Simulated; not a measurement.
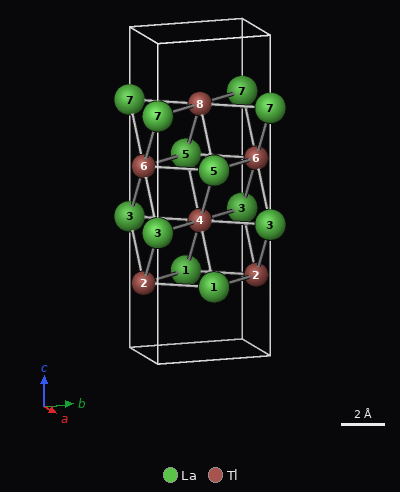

The structure as given in the input (ball-and-stick view of the cell of the calculation, with the vacuum cut short, seen slightly off an axis; atoms are numbered from 1 in the order of the input). An atom can appear more than once, as a periodic image. Near neighbours in the periodic cell (some may lie outside the picture): La has 6 Tl at 3.44 Å; Tl has 6 La at 3.44 Å; La has 8 Tl at 3.44 Å; Tl has 8 La at 3.44 Å.

LaTl: geometry relaxation (part 1 of 2)

LaTl (slab, 8 atoms in the cell), computed with DFT r2SCAN, scalar-relativistic, plane waves, PAW, no spin polarisation.

It belongs to a series of runs on one base structure; here: (1 1 0) slab, atoms relaxed. Figures and captions count atoms from 1; the log counts them from 0 in places.

## Input file
```yaml
crystal:
  lattice:
    - [3.9775134849, 0.0, 0.0]
    - [0.0, 5.6250535149, 0.0]
    - [0.0, 0.0, 23.4375802723]
  atoms:
    - { symbol: La, position: [0.0, 0.5, 0.319998904] }
    - { symbol: Tl, position: [0.5, 0.0, 0.319998904] }
    - { symbol: La, position: [0.0, 0.0, 0.4399996347] }
    - { symbol: Tl, position: [0.5, 0.5, 0.4399996347] }
    - { symbol: La, position: [0.0, 0.5, 0.5600003653] }
    - { symbol: Tl, position: [0.5, 0.0, 0.5600003653] }
    - { symbol: La, position: [0.0, 0.0, 0.680001096] }
    - { symbol: Tl, position: [0.5, 0.5, 0.680001096] }
basis:
  ecutwfc: 500
kpoints:
  mp_grid: { grid: [9, 6, 1] }
hamiltonian:
  xc: r2scan
scf:
  occupations: { method: gaussian, width: 0.1 }
output:
  forces: true
  eigenvalues: true
  write_density: true
  write_potential: true
  elf: true
  volumetric_format: npy
relax:
  adjacent_minimum: "off"
  f_tol: 0.02
  max_steps: 60
efield:
  axis: 3
  dipole_correction: true
  ramp_width: 0.04
```

Hardware: 4 threads of Arm Neoverse V2, 24 GiB of memory available, shared host.

Command:
```bash
dft run input.yaml --threads 4 --pin off --max-ram 10240MiB --backend cpu --events-out ev --progress --plain --runs-dir out
```

## Log
```
Engine: dft, aarch64-unknown-linux-gnu
Pseudopotentials: kind: paw
Pseudopotential: La, paw, valence charge 11, recommended cutoff 500 eV (meta_gga), La.paw
Pseudopotential: Tl, paw, valence charge 13, recommended cutoff 500 eV (meta_gga), Tl.paw
Functional definition: r2SCAN
  parameter k0 = 0.174
  parameter k1 = 0.065
  parameter a1 = 4.9479
  exchange = r2scan_x(k0 = k0, k1 = k1, a1 = a1)
  correlation = r2scan_c
Crystal: 8 atoms, lattice volume = 524.386 Å³
Basis set: ecut = 500 eV, 13343 PW (Γ), exchange–correlation on 120×180×720 points (64 copies of the dense FFT grid, shifted against one another)
Bands: 58, of which v1, the nominal top of the filled ones, is band 48 counted from 1 (47 counted from 0)
Symmetry: 4 space group operations
k-points: 20 of 54
Non-local potential: La, projectors of the file, l = 0: 3, l = 1: 2, l = 2: 2, l = 3: 3
Non-local potential: Tl, projectors of the file, l = 0: 2, l = 1: 2, l = 2: 2, l = 3: 1
PAW form: soft (Blöchl's): semilocal exchange-correlation on the pseudo side does not see the compensation charge
PAW frozen core: La, regenerated for the run's functional (the file was generated under x = pbe(κ = 0.804, μ = 0.2195149727645171), c = pbe(β = 0.06672455060314922))
PAW frozen core: Tl, regenerated for the run's functional (the file was generated under x = pbe(κ = 0.804, μ = 0.2195149727645171), c = pbe(β = 0.06672455060314922))
PAW one-centre angular grid: La, 974 points (default); XC on 160 Gauss nodes
PAW one-centre angular grid: Tl, 590 points (default); XC on 160 Gauss nodes
Initial density: superposition of atomic densities (neutral atoms: chi_scale 0, normalization atom), corrected by the library's trained network
Initial wavefunctions: pseudopotential atomic-orbital guess
Functional: x = r2scan, c = r2scan; τ floored in thin density (d = 2e-4 eV/Å³)
SCF iter   1: F=—  HF=-70894.962963 eV  |F-HF|=—  |Δ(HF+E_count)|=         —  Δρ=6.58e-3  dr2=5.16e-1  dr2_τ=6.09e-2  ethr=1.77e-3  p=-0.000 e·Å  D=-8.98e-14 V/Å  ΔV_dip=0.00 eV  dr2_dipole=5.45e-8  V_vac-E_F(+/−)=3.11/3.11 eV  ⟨swp⟩=7.2  Hψ=5335  notcnv=0
efield: sawtooth ramp at fractional position 0.9800 (placed from the atoms, in the widest stretch of the axis that holds none; the zero of the levels goes with the place), width 0.0400; the density the first Hamiltonian is built on has a dipole p = -0.000 e·Å; the dipole correction subtracts the counter field D = -8.98e-14 V/Å, which shifts the + side's vacuum level by +0.00 eV against the − side's; the planar-averaged density in the ramp window peaks in size at 2.4e-5 e/Å³
preconditioner: auto → LDOS  [metal: Δε(μ)=0.017 eV  Ē_g=12.161 eV  σ=0.100 eV  W_gap=0.10  n_scr=78 (ndim 8)  ℏωp=15.2 eV  f_vac=0.455  D(μ)=9.77/eV (n_scr^D=48)  β→1.0]
SCF iter   2: F=—  HF=-70895.115992 eV  |F-HF|=—  |Δ(HF+E_count)|=   1.53e-1  Δρ=4.77e-3  dr2=1.35e-1  dr2_τ=1.55e-2  ethr=5.38e-4  p=0.000 e·Å  D=2.65e-7 V/Å  ΔV_dip=-0.00 eV  dr2_dipole=1.89e-5  V_vac-E_F(+/−)=3.21/3.21 eV  ⟨swp⟩=6.2  Hψ=2760  notcnv=0  defer=60
SCF iter   3: F=—  HF=-70895.098124 eV  |F-HF|=—  |Δ(HF+E_count)|=   1.79e-2  Δρ=1.35e-3  dr2=4.26e-2  dr2_τ=5.49e-4  ethr=1.41e-4  p=-0.000 e·Å  D=-1.88e-5 V/Å  ΔV_dip=0.00 eV  dr2_dipole=1.16e-6  V_vac-E_F(+/−)=3.20/3.20 eV  ⟨swp⟩=4.5  Hψ=2160  notcnv=0  defer=61
SCF iter   4: F=—  HF=-70895.099310 eV  |F-HF|=—  |Δ(HF+E_count)|=   1.19e-3  Δρ=6.15e-4  dr2=4.89e-3  dr2_τ=1.36e-4  ethr=4.44e-5  p=0.000 e·Å  D=5.19e-6 V/Å  ΔV_dip=-0.00 eV  dr2_dipole=8.81e-7  V_vac-E_F(+/−)=3.28/3.28 eV  ⟨swp⟩=2.4  Hψ=1988  notcnv=0  defer=61
SCF iter   5: F=—  HF=-70895.098550 eV  |F-HF|=—  |Δ(HF+E_count)|=   7.60e-4  Δρ=1.83e-4  dr2=5.45e-4  dr2_τ=1.36e-5  ethr=5.10e-6  p=0.000 e·Å  D=7.24e-7 V/Å  ΔV_dip=-0.00 eV  dr2_dipole=6.87e-8  V_vac-E_F(+/−)=3.29/3.29 eV  ⟨swp⟩=2.2  Hψ=2083  notcnv=0  defer=61
SCF iter   6: F=—  HF=-70895.098721 eV  |F-HF|=—  |Δ(HF+E_count)|=   1.70e-4  Δρ=7.49e-5  dr2=3.66e-5  dr2_τ=1.02e-6  ethr=5.67e-7  p=0.000 e·Å  D=2.04e-7 V/Å  ΔV_dip=-0.00 eV  dr2_dipole=1.87e-7  V_vac-E_F(+/−)=3.28/3.28 eV  ⟨swp⟩=2.0  Hψ=1339  notcnv=0  defer=61
SCF iter   7: F=—  HF=-70895.098759 eV  |F-HF|=—  |Δ(HF+E_count)|=   3.84e-5  Δρ=3.62e-5  dr2=1.29e-5  dr2_τ=2.67e-7  ethr=1.04e-8  p=0.000 e·Å  D=8.11e-7 V/Å  ΔV_dip=-0.00 eV  dr2_dipole=1.15e-8  V_vac-E_F(+/−)=3.28/3.28 eV  ⟨swp⟩=31.6  Hψ=14063  notcnv=0
SCF iter   8: F=-70895.098764 eV  HF=-70895.098764 eV  |F-HF|=1.47e-8  |Δ(HF+E_count)|=   4.83e-6  Δρ=1.27e-5  dr2=1.86e-6  dr2_τ=2.34e-8  ethr=1.04e-8  p=0.000 e·Å  D=9.39e-7 V/Å  ΔV_dip=-0.00 eV  dr2_dipole=1.10e-8  V_vac-E_F(+/−)=3.28/3.28 eV  ⟨swp⟩=18.2  Hψ=11785  notcnv=0
SCF 1 converged in 8 iterations: F = -70895.098764 eV  dr2 = 1.86e-6
  greatest PAW one-centre occupation: 0.966 electrons in one spin orbital (limit 2), on the La atom at site 2 (counted from 0), in its partial waves of l = 0
relax step   1: F+E_penalty+E_count = -70895.09876404 eV  Δ(F+E_penalty+E_count) = +0.000e0 eV  max|allowed force component| = 3.144e-1 eV/Å  Δτ_max = 0.0000 Å  (8 SCF iters, dr2 threshold 1.00e-5 eV, accepted)
Initial density: handed on by an earlier stage of this run
Initial wavefunctions: those handed on with the density
iter 1 solved again at ethr=4.62e-5 eV; its pass at ethr=3.10e-3 eV (dr2=4.43e-2 eV) is discarded
SCF iter   1: F=—  HF=-70894.621183 eV  |F-HF|=—  |Δ(HF+E_count)|=         —  Δρ=2.66e-3  dr2=4.78e-2  dr2_τ=4.55e-1  ethr=4.62e-5  p=0.000 e·Å  D=9.39e-7 V/Å  ΔV_dip=-0.00 eV  dr2_dipole=1.26e-8  V_vac-E_F(+/−)=3.25/3.25 eV  ⟨swp⟩=2.0  Hψ=3935  notcnv=0  defer=61
efield: sawtooth ramp at fractional position 0.9800 (handed on by an earlier solve), width 0.0400; the density the first Hamiltonian is built on has a dipole p = 0.000 e·Å; the dipole correction subtracts the counter field D = 9.39e-7 V/Å, which shifts the + side's vacuum level by -0.00 eV against the − side's; the planar-averaged density in the ramp window peaks in size at 3.4e-6 e/Å³
preconditioner: auto → LDOS  [metal: Δε(μ)=0.004 eV  Ē_g=11.909 eV  σ=0.100 eV  W_gap=0.02  n_scr=78 (ndim 8)  ℏωp=15.2 eV  f_vac=0.449  D(μ)=9.42/eV (n_scr^D=48)  β→1.0]
SCF iter   2: F=—  HF=-70895.160096 eV  |F-HF|=—  |Δ(HF+E_count)|=   5.39e-1  Δρ=1.34e-3  dr2=2.14e-2  dr2_τ=4.31e-4  ethr=4.62e-5  p=0.000 e·Å  D=8.28e-7 V/Å  ΔV_dip=-0.00 eV  dr2_dipole=2.46e-7  V_vac-E_F(+/−)=3.23/3.23 eV  ⟨swp⟩=3.0  Hψ=2449  notcnv=0  defer=61
SCF iter   3: F=—  HF=-70895.158807 eV  |F-HF|=—  |Δ(HF+E_count)|=   1.29e-3  Δρ=5.43e-4  dr2=3.33e-3  dr2_τ=1.30e-4  ethr=2.23e-5  p=-0.000 e·Å  D=-2.43e-6 V/Å  ΔV_dip=0.00 eV  dr2_dipole=7.93e-9  V_vac-E_F(+/−)=3.20/3.20 eV  ⟨swp⟩=2.5  Hψ=1879  notcnv=0  defer=61
SCF iter   4: F=—  HF=-70895.159476 eV  |F-HF|=—  |Δ(HF+E_count)|=   6.68e-4  Δρ=3.50e-4  dr2=1.29e-3  dr2_τ=5.60e-5  ethr=3.46e-6  p=-0.000 e·Å  D=-7.99e-7 V/Å  ΔV_dip=0.00 eV  dr2_dipole=3.10e-12  V_vac-E_F(+/−)=3.18/3.18 eV  ⟨swp⟩=2.0  Hψ=1805  notcnv=0  defer=61
SCF iter   5: F=—  HF=-70895.159429 eV  |F-HF|=—  |Δ(HF+E_count)|=   4.63e-5  Δρ=9.83e-5  dr2=2.19e-4  dr2_τ=2.03e-6  ethr=1.34e-6  p=0.000 e·Å  D=6.75e-7 V/Å  ΔV_dip=-0.00 eV  dr2_dipole=1.16e-11  V_vac-E_F(+/−)=3.16/3.16 eV  ⟨swp⟩=2.0  Hψ=1968  notcnv=0  defer=61
SCF iter   6: F=—  HF=-70895.159462 eV  |F-HF|=—  |Δ(HF+E_count)|=   3.27e-5  Δρ=4.06e-5  dr2=1.65e-5  dr2_τ=4.57e-7  ethr=2.28e-7  p=0.000 e·Å  D=1.29e-6 V/Å  ΔV_dip=-0.00 eV  dr2_dipole=2.19e-11  V_vac-E_F(+/−)=3.16/3.16 eV  ⟨swp⟩=2.0  Hψ=1400  notcnv=0  defer=61
SCF iter   7: F=-70895.159469 eV  HF=-70895.159472 eV  |F-HF|=2.95e-6  |Δ(HF+E_count)|=   1.00e-5  Δρ=2.11e-5  dr2=5.78e-6  dr2_τ=1.62e-7  ethr=6.44e-9  p=0.000 e·Å  D=1.37e-6 V/Å  ΔV_dip=-0.00 eV  dr2_dipole=2.26e-10  V_vac-E_F(+/−)=3.16/3.16 eV  ⟨swp⟩=29.9  Hψ=13628  notcnv=0
SCF 2 converged in 7 iterations: F = -70895.159469 eV  dr2 = 5.78e-6
  greatest PAW one-centre occupation: 0.966 electrons in one spin orbital (limit 2), on the La atom at site 4 (counted from 0), in its partial waves of l = 0
relax step   2: F+E_penalty+E_count = -70895.15946901 eV  Δ(F+E_penalty+E_count) = -6.070e-2 eV  max|allowed force component| = 2.271e-1 eV/Å  Δτ_max = 0.0870 Å  (7 SCF iters, dr2 threshold 6.18e-6 eV, accepted)
SCF iter   1: F=—  HF=-70893.615589 eV  |F-HF|=—  |Δ(HF+E_count)|=         —  Δρ=4.27e-3  dr2=8.26e-2  dr2_τ=2.60e0  ethr=1.31e-3  p=0.000 e·Å  D=1.37e-6 V/Å  ΔV_dip=-0.00 eV  dr2_dipole=6.13e-11  V_vac-E_F(+/−)=3.10/3.10 eV  ⟨swp⟩=6.1  Hψ=3638  notcnv=0  defer=49
efield: sawtooth ramp at fractional position 0.9800 (handed on by an earlier solve), width 0.0400; the density the first Hamiltonian is built on has a dipole p = 0.000 e·Å; the dipole correction subtracts the counter field D = 1.37e-6 V/Å, which shifts the + side's vacuum level by -0.00 eV against the − side's; the planar-averaged density in the ramp window peaks in size at 4.3e-6 e/Å³
preconditioner: auto → LDOS  [metal: Δε(μ)=0.017 eV  Ē_g=11.893 eV  σ=0.100 eV  W_gap=0.09  n_scr=78 (ndim 8)  ℏωp=15.2 eV  f_vac=0.446  D(μ)=7.84/eV (n_scr^D=36)  β→1.0]
SCF iter   2: F=—  HF=-70895.218213 eV  |F-HF|=—  |Δ(HF+E_count)|=    1.60e0  Δρ=3.70e-3  dr2=1.08e-1  dr2_τ=3.30e-3  ethr=8.60e-5  p=0.000 e·Å  D=2.61e-6 V/Å  ΔV_dip=-0.00 eV  dr2_dipole=5.38e-9  V_vac-E_F(+/−)=3.02/3.02 eV  ⟨swp⟩=3.1  Hψ=2795  notcnv=0  defer=62
SCF iter   3: F=—  HF=-70895.196225 eV  |F-HF|=—  |Δ(HF+E_count)|=   2.20e-2  Δρ=1.18e-3  dr2=1.42e-2  dr2_τ=4.46e-4  ethr=8.60e-5  p=0.000 e·Å  D=1.15e-6 V/Å  ΔV_dip=-0.00 eV  dr2_dipole=4.12e-13  V_vac-E_F(+/−)=3.01/3.01 eV  ⟨swp⟩=2.0  Hψ=1761  notcnv=0  defer=62
SCF iter   4: F=—  HF=-70895.196855 eV  |F-HF|=—  |Δ(HF+E_count)|=   6.30e-4  Δρ=5.24e-4  dr2=2.09e-3  dr2_τ=9.22e-5  ethr=1.48e-5  p=0.000 e·Å  D=6.52e-6 V/Å  ΔV_dip=-0.00 eV  dr2_dipole=9.65e-8  V_vac-E_F(+/−)=2.96/2.96 eV  ⟨swp⟩=3.0  Hψ=2154  notcnv=0  defer=62
SCF iter   5: F=—  HF=-70895.197568 eV  |F-HF|=—  |Δ(HF+E_count)|=   7.12e-4  Δρ=1.61e-4  dr2=5.54e-4  dr2_τ=6.97e-6  ethr=2.18e-6  p=-0.000 e·Å  D=-5.64e-6 V/Å  ΔV_dip=0.00 eV  dr2_dipole=1.13e-7  V_vac-E_F(+/−)=2.94/2.94 eV  ⟨swp⟩=2.1  Hψ=1860  notcnv=0  defer=62
SCF iter   6: F=—  HF=-70895.197563 eV  |F-HF|=—  |Δ(HF+E_count)|=   5.08e-6  Δρ=8.51e-5  dr2=5.37e-5  dr2_τ=3.17e-6  ethr=5.77e-7  p=0.000 e·Å  D=4.53e-6 V/Å  ΔV_dip=-0.00 eV  dr2_dipole=2.46e-8  V_vac-E_F(+/−)=2.93/2.93 eV  ⟨swp⟩=2.0  Hψ=1995  notcnv=0  defer=62
SCF iter   7: F=—  HF=-70895.197566 eV  |F-HF|=—  |Δ(HF+E_count)|=   3.47e-6  Δρ=1.97e-5  dr2=3.80e-6  dr2_τ=9.63e-8  ethr=5.60e-8  p=-0.000 e·Å  D=-8.41e-7 V/Å  ΔV_dip=0.00 eV  dr2_dipole=2.37e-9  V_vac-E_F(+/−)=2.93/2.93 eV  ⟨swp⟩=2.2  Hψ=2083  notcnv=0  defer=62
SCF iter   8: F=-70895.197568 eV  HF=-70895.197568 eV  |F-HF|=1.18e-7  |Δ(HF+E_count)|=   1.71e-6  Δρ=9.09e-6  dr2=7.06e-7  dr2_τ=1.59e-8  ethr=3.36e-9  p=0.000 e·Å  D=1.65e-6 V/Å  ΔV_dip=-0.00 eV  dr2_dipole=2.40e-10  V_vac-E_F(+/−)=2.93/2.93 eV  ⟨swp⟩=30.0  Hψ=13047  notcnv=0
SCF 3 converged in 8 iterations: F = -70895.197568 eV  dr2 = 7.06e-7
relax step   3: F+E_penalty+E_count = -70895.19756788 eV  Δ(F+E_penalty+E_count) = -3.810e-2 eV  max|allowed force component| = 9.792e-2 eV/Å  Δτ_max = 0.1548 Å  (8 SCF iters, dr2 threshold 3.22e-6 eV, accepted)
SCF iter   1: F=—  HF=-70895.031660 eV  |F-HF|=—  |Δ(HF+E_count)|=         —  Δρ=1.48e-3  dr2=5.15e-2  dr2_τ=1.21e-1  ethr=6.67e-5  p=0.000 e·Å  D=1.65e-6 V/Å  ΔV_dip=-0.00 eV  dr2_dipole=3.88e-10  V_vac-E_F(+/−)=2.94/2.94 eV  ⟨swp⟩=4.1  Hψ=2970  notcnv=0  defer=66
efield: sawtooth ramp at fractional position 0.9800 (handed on by an earlier solve), width 0.0400; the density the first Hamiltonian is built on has a dipole p = 0.000 e·Å; the dipole correction subtracts the counter field D = 1.65e-6 V/Å, which shifts the + side's vacuum level by -0.00 eV against the − side's; the planar-averaged density in the ramp window peaks in size at 6.2e-6 e/Å³
preconditioner: auto → LDOS  [metal: Δε(μ)=0.045 eV  Ē_g=11.912 eV  σ=0.100 eV  W_gap=0.24  n_scr=78 (ndim 8)  ℏωp=15.2 eV  f_vac=0.455  D(μ)=7.38/eV (n_scr^D=30)  β→1.0]
SCF iter   2: F=—  HF=-70895.205766 eV  |F-HF|=—  |Δ(HF+E_count)|=   1.74e-1  Δρ=1.02e-3  dr2=1.17e-2  dr2_τ=3.38e-4  ethr=5.36e-5  p=0.000 e·Å  D=1.84e-6 V/Å  ΔV_dip=-0.00 eV  dr2_dipole=1.21e-10  V_vac-E_F(+/−)=2.93/2.93 eV  ⟨swp⟩=2.4  Hψ=2445  notcnv=0  defer=66
SCF iter   3: F=—  HF=-70895.203753 eV  |F-HF|=—  |Δ(HF+E_count)|=   2.01e-3  Δρ=3.58e-4  dr2=3.73e-3  dr2_τ=1.03e-4  ethr=1.22e-5  p=0.000 e·Å  D=1.04e-6 V/Å  ΔV_dip=-0.00 eV  dr2_dipole=3.36e-9  V_vac-E_F(+/−)=2.95/2.95 eV  ⟨swp⟩=2.1  Hψ=1767  notcnv=0  defer=66
SCF iter   4: F=—  HF=-70895.203701 eV  |F-HF|=—  |Δ(HF+E_count)|=   5.19e-5  Δρ=1.17e-4  dr2=4.63e-4  dr2_τ=6.46e-6  ethr=3.89e-6  p=-0.000 e·Å  D=-2.42e-7 V/Å  ΔV_dip=0.00 eV  dr2_dipole=3.07e-9  V_vac-E_F(+/−)=2.96/2.96 eV  ⟨swp⟩=2.0  Hψ=1155  notcnv=0  defer=66
SCF iter   5: F=—  HF=-70895.203637 eV  |F-HF|=—  |Δ(HF+E_count)|=   6.43e-5  Δρ=5.36e-5  dr2=5.09e-5  dr2_τ=1.00e-6  ethr=4.83e-7  p=0.000 e·Å  D=3.48e-7 V/Å  ΔV_dip=-0.00 eV  dr2_dipole=2.43e-10  V_vac-E_F(+/−)=2.96/2.96 eV  ⟨swp⟩=2.0  Hψ=1244  notcnv=0  defer=66
SCF iter   6: F=—  HF=-70895.203639 eV  |F-HF|=—  |Δ(HF+E_count)|=   2.66e-6  Δρ=2.10e-5  dr2=4.92e-6  dr2_τ=1.47e-7  ethr=5.30e-8  p=0.000 e·Å  D=1.71e-7 V/Å  ΔV_dip=-0.00 eV  dr2_dipole=1.36e-10  V_vac-E_F(+/−)=2.96/2.96 eV  ⟨swp⟩=2.1  Hψ=1631  notcnv=0  defer=66
SCF iter   7: F=-70895.203641 eV  HF=-70895.203642 eV  |F-HF|=2.22e-7  |Δ(HF+E_count)|=   2.27e-6  Δρ=8.68e-6  dr2=7.41e-7  dr2_τ=3.07e-8  ethr=1.86e-9  p=0.000 e·Å  D=3.20e-7 V/Å  ΔV_dip=-0.00 eV  dr2_dipole=7.50e-11  V_vac-E_F(+/−)=2.96/2.96 eV  ⟨swp⟩=26.8  Hψ=13268  notcnv=0
SCF 4 converged in 7 iterations: F = -70895.203641 eV  dr2 = 7.41e-7
relax step   4: F+E_penalty+E_count = -70895.20364129 eV  Δ(F+E_penalty+E_count) = -6.073e-3 eV  max|allowed force component| = 8.779e-3 eV/Å  Δτ_max = 0.0506 Å  (7 SCF iters, dr2 threshold 1.78e-6 eV, accepted)
iter 1 solved again at ethr=7.72e-10 eV; its pass at ethr=3.10e-3 eV (dr2=7.41e-7 eV) is discarded
SCF iter   1: F=—  HF=-70895.203642 eV  |F-HF|=—  |Δ(HF+E_count)|=         —  Δρ=8.68e-6  dr2=7.41e-7  dr2_τ=3.07e-8  ethr=7.72e-10  p=0.000 e·Å  D=3.20e-7 V/Å  ΔV_dip=-0.00 eV  dr2_dipole=7.64e-11  V_vac-E_F(+/−)=2.96/2.96 eV  ⟨swp⟩=1.0  Hψ=2840  notcnv=0
efield: sawtooth ramp at fractional position 0.9800 (handed on by an earlier solve), width 0.0400; the density the first Hamiltonian is built on has a dipole p = 0.000 e·Å; the dipole correction subtracts the counter field D = 3.20e-7 V/Å, which shifts the + side's vacuum level by -0.00 eV against the − side's; the planar-averaged density in the ramp window peaks in size at 5.5e-6 e/Å³
preconditioner: auto → LDOS  [metal: Δε(μ)=0.003 eV  Ē_g=11.926 eV  σ=0.100 eV  W_gap=0.02  n_scr=78 (ndim 8)  ℏωp=15.2 eV  f_vac=0.454  D(μ)=7.44/eV (n_scr^D=30)  β→1.0]
SCF iter   2: F=—  HF=-70895.203642 eV  |F-HF|=—  |Δ(HF+E_count)|=   1.66e-7  Δρ=7.34e-6  dr2=8.81e-7  dr2_τ=2.92e-8  ethr=7.72e-10  p=0.000 e·Å  D=6.50e-8 V/Å  ΔV_dip=-0.00 eV  dr2_dipole=6.87e-12  V_vac-E_F(+/−)=2.96/2.96 eV  ⟨swp⟩=2.0  Hψ=1987  notcnv=0
SCF iter   3: F=-70895.203642 eV  HF=-70895.203642 eV  |F-HF|=4.56e-8  |Δ(HF+E_count)|=   3.59e-8  Δρ=2.35e-6  dr2=8.73e-8  dr2_τ=6.44e-10  ethr=1.04e-10  p=0.000 e·Å  D=1.83e-7 V/Å  ΔV_dip=-0.00 eV  dr2_dipole=5.37e-12  V_vac-E_F(+/−)=2.96/2.96 eV  ⟨swp⟩=10.7  Hψ=9116  notcnv=0
SCF 5 converged in 3 iterations: F = -70895.203642 eV  dr2 = 8.73e-8
relax step   5: F+E_penalty+E_count = -70895.20364160 eV  Δ(F+E_penalty+E_count) = -3.065e-7 eV  max|allowed force component| = 8.596e-3 eV/Å  Δτ_max = 0.0000 Å  (3 SCF iters, accepted)
iter 1 solved again at ethr=9.09e-11 eV; its pass at ethr=3.10e-3 eV (dr2=8.73e-8 eV) is discarded
SCF iter   1: F=—  HF=-70895.203642 eV  |F-HF|=—  |Δ(HF+E_count)|=         —  Δρ=2.35e-6  dr2=8.73e-8  dr2_τ=6.44e-10  ethr=9.09e-11  p=0.000 e·Å  D=1.83e-7 V/Å  ΔV_dip=-0.00 eV  dr2_dipole=5.34e-12  V_vac-E_F(+/−)=2.96/2.96 eV  ⟨swp⟩=1.0  Hψ=3818  notcnv=0
efield: sawtooth ramp at fractional position 0.9800 (kept from the solve that this one continues, or follows in the run), width 0.0400; the density the first Hamiltonian is built on has a dipole p = 0.000 e·Å; the dipole correction subtracts the counter field D = 1.83e-7 V/Å, which shifts the + side's vacuum level by -0.00 eV against the − side's; the planar-averaged density in the ramp window peaks in size at 5.5e-6 e/Å³
preconditioner: auto → LDOS  [metal: Δε(μ)=0.003 eV  Ē_g=11.925 eV  σ=0.100 eV  W_gap=0.02  n_scr=78 (ndim 8)  ℏωp=15.2 eV  f_vac=0.454  D(μ)=7.44/eV (n_scr^D=30)  β→1.0]
SCF iter   2: F=-70895.203642 eV  HF=-70895.203642 eV  |F-HF|=3.64e-8  |Δ(HF+E_count)|=   2.05e-8  Δρ=1.36e-6  dr2=3.83e-8  dr2_τ=1.56e-10  ethr=9.09e-11  p=0.000 e·Å  D=1.69e-7 V/Å  ΔV_dip=-0.00 eV  dr2_dipole=1.72e-12  V_vac-E_F(+/−)=2.96/2.96 eV  ⟨swp⟩=11.8  Hψ=8208  notcnv=0
SCF 6 converged in 2 iterations: F = -70895.203642 eV  dr2 = 3.83e-8
```

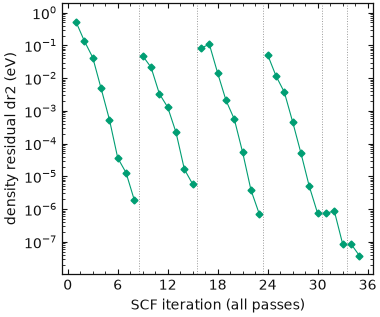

Convergence of the self-consistent field: density residual dr2 against the SCF iteration. Dotted lines part the SCF passes that the log prints in full.

Time and hardware: the r2SCAN relaxation behind this (8 atoms in its input) took 3.9 min on 4 threads of Arm Neoverse V2. The machine was shared with other jobs. The program was a development build.
